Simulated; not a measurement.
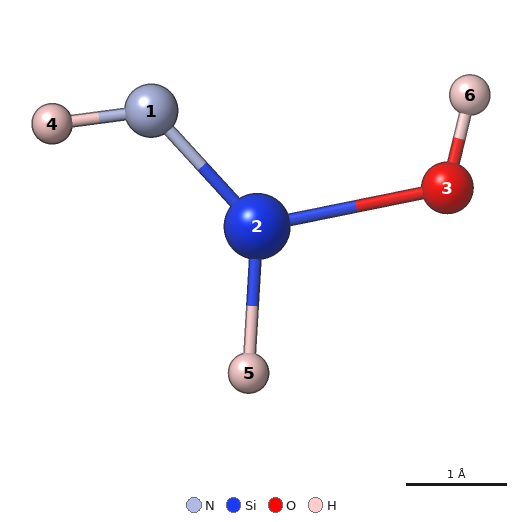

The picture comes from a calculation with the program.

Orthographic view. Distant atoms are faded towards the background colour. Geometry: moved along internal coordinates away from the minimum.

Give the geometry as a Z-matrix, atoms in numerical order, with these reference atoms: 2 to 1; 3 to 2, 1; 4 to 1, 2, 3; 5 to 2, 1, 4; 6 to 3, 2, 5.

```
N  
Si   1   1.580
O    2   1.957   1   121.0
H    1   1.008   2   125.0   3   180.0
H    2   1.478   1   134.1   4     0.0
H    3   0.962   2   115.1   5   180.0
```

Cost: the PBE-D4/def2-TZVPP run behind this (6 atoms in its input) took 1.6 s of wall time on 2 threads (processor not recorded). The program was a development build.
